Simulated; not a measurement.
# Infrared lines of HfC

HfC in the cubic space group F4̄3m, a = 5.044 Å. Zone-centre modes computed with PBE by linear response, at the computed lattice constants. Each line is drawn with a width of 10 cm⁻¹, chosen for the plot; the lines are those of transverse modes, and the longitudinal ones of polar modes lie higher.

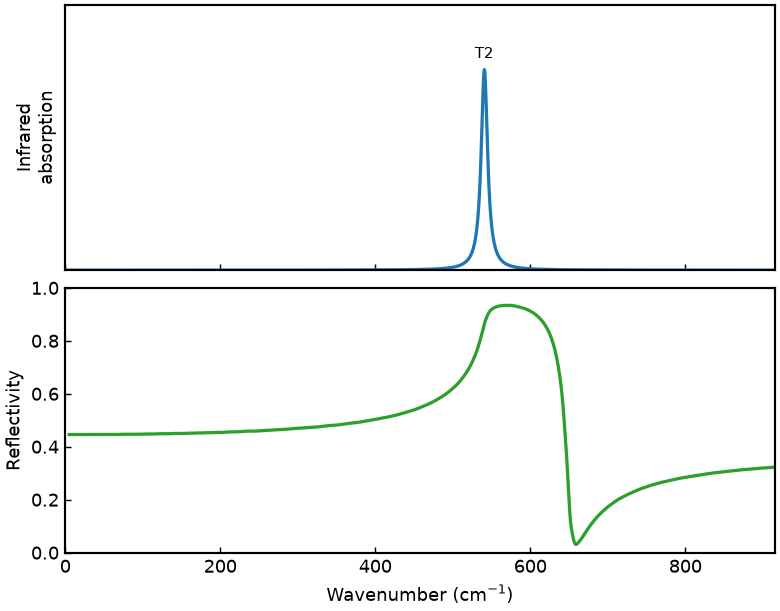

With two atoms in the primitive cell there are 3 optical modes. The two transverse ones lie at 540.7 cm⁻¹; the longitudinal one is lifted by its electric field. The vibrations raise the dielectric constant from 17.36 (electrons alone) to 25.2. By the Lyddane–Sachs–Teller relation the longitudinal partner of the single infrared mode then lies at 651 cm⁻¹. More than 80 % of the light is reflected from about 535 to 630 cm⁻¹: the reststrahlen band. The reflectivity treats each mode as an oscillator whose damping is assumed to be 2 % of its frequency.

The structure was drawn up for calculations; no measured crystal of this kind stands behind it.

The run (DFPT phonons, PBE, HfC, 2 atoms, k-mesh 12×12×12, cutoff 420 eV) took 52 s on 2 threads of Intel Xeon Platinum 8488C (Sapphire Rapids), shared host.
